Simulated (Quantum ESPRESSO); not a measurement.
# Energy and gap at +3 % biaxial strain: 1T-PbClBr, 1 layer

**Set-up.** Quantum ESPRESSO 7.5 driven by ASE, PBE, GBRV ultrasoft, ESM (bc1); atomic heights clamped; cell area 17.090 Å² at zero strain.

| strain (%) | energy (meV a cell) | gap on the mesh (eV) |
| --- | --- | --- |
| −3 | 44.13 | 2.924 |
| −1.5 | 9.82 | 2.924 |
| 0 | 0.00 | 2.920 |
| +1.5 | 12.03 | 2.913 |

To predict: What are energy and gap at +3 %, and how stiff is the sheet?

By hand: About zero, E'' = (9.82 + 12.03 − 2 × 0.00)/1.5² = 9.71 meV per %² and E' = (12.03 − 9.82)/3 = 0.74 meV per %. With E = A K ε², where K = (C11 + C22)/2 + C12 (C11 + C12 for a hexagonal sheet), K = 9.71 × 10/(2 × 17.090) × 16.02 = 46 N/m. The parabola gives E(+3 %) = 0.00 + 3 × (0.74) + 4.5 × 9.71 = 45.9 meV. Continuing the last slope, the gap is 2 × 2.913 − 2.920 = 2.906 eV.

**The withheld run.** E = 43.6 meV and the gap 2.903 eV. The parabola misses by +2.4 meV, too high, since bonds soften under tension. The gap's line misses by +0.003 eV.

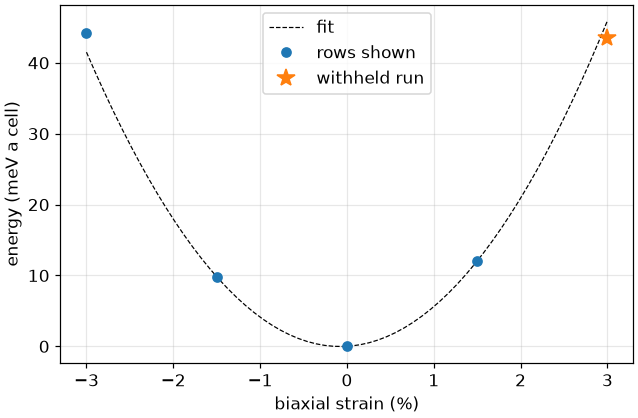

The rows shown, the fit and the withheld run.

**Limits.** Clamped heights stiffen sheets with several planes. Semilocal gap, no spin-orbit coupling.

The run (Quantum ESPRESSO, whole script of 5 runs, PBE, PbBrCl, k-mesh 12×12×1, cutoff 40 Ry) took 8.5 min on 2 MPI ranks of Arm Neoverse V2, shared host.
